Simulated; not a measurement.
# Relaxing amorphous Si₇Ge₃ with density-functional theory

Amorphous Si₇Ge₃ at 3.16 g/cm³. The cell comes from a melt at 3500 K, run with Tersoff's potential (1989) and cooled to 700 K at 10 K/ps. After that the atoms were relaxed with RPBE in the fixed cell. The plots compare the cell that the potential left with the relaxed one, as smoothed shares.

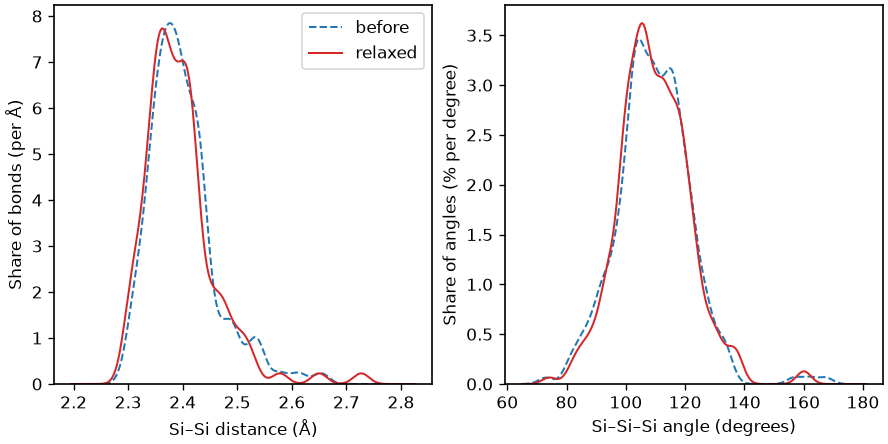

The mean Si–Si bond goes from 2.401 to 2.395 Å. The Si–Si–Si angles average 109.6° before and 109.6° after, with standard deviations of 12.6° and 12.0°. The relaxation frees 17 meV per atom. Four of the 84 Si atoms end with another number of Si neighbours.

Values given without a source come from calculations.

Wall times of the underlying runs (RPBE, Si7Ge3, 120 atoms, k-mesh 1×1×1, cutoff 420 eV), all on 4 threads of Arm Neoverse V2, shared host:

| run | wall time |
| --- | --- |
| SCF | 40 s |
| relaxation of atoms | 4.4 min |
